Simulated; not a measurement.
```sh
dft run in.yaml --threads 2 --pin off --events-out ev --progress --plain --max-ram 4352MiB
```

```yaml
crystal:
  periodic: [false, false, false]
  atoms:
    - {symbol: C, position_ang: [0.673883, 0.270935, 0.238031]}
    - {symbol: O, position_ang: [-0.594324, 0.214955, -0.263982]}
    - {symbol: Na, position_ang: [2.457763, -1.011524, 1.106552]}
    - {symbol: H, position_ang: [-1.063370, 1.031178, -0.549647]}
    - {symbol: H, position_ang: [-1.140603, -0.601480, -0.385995]}
basis:
  gaussian: {orbitals: def2-TZVPP}
total_charge: 1
hamiltonian: {xc: r2scan, dispersion: d4}
```

What structure does this define?

It has 5 atoms: 1 carbon, 2 hydrogen, 1 sodium and 1 oxygen (CH2NaO(+)). All atoms lie on one plane. Coordination: 1 C bent; 1 O trigonal planar.

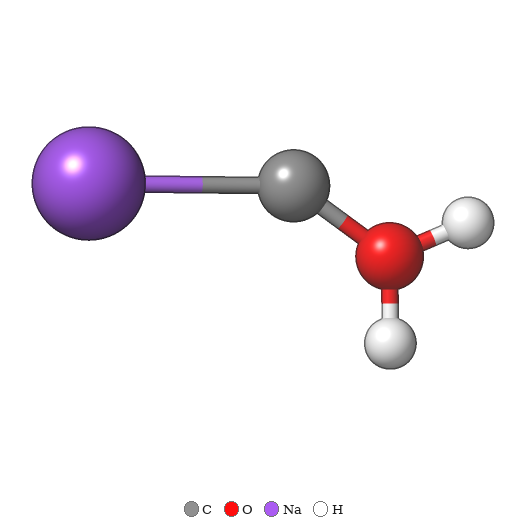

The r2SCAN-D4/def2-TZVPP run behind this (5 atoms in its input) took 2.2 s on 2 threads of Arm Neoverse V1. The host was shared, and the program was a development build.
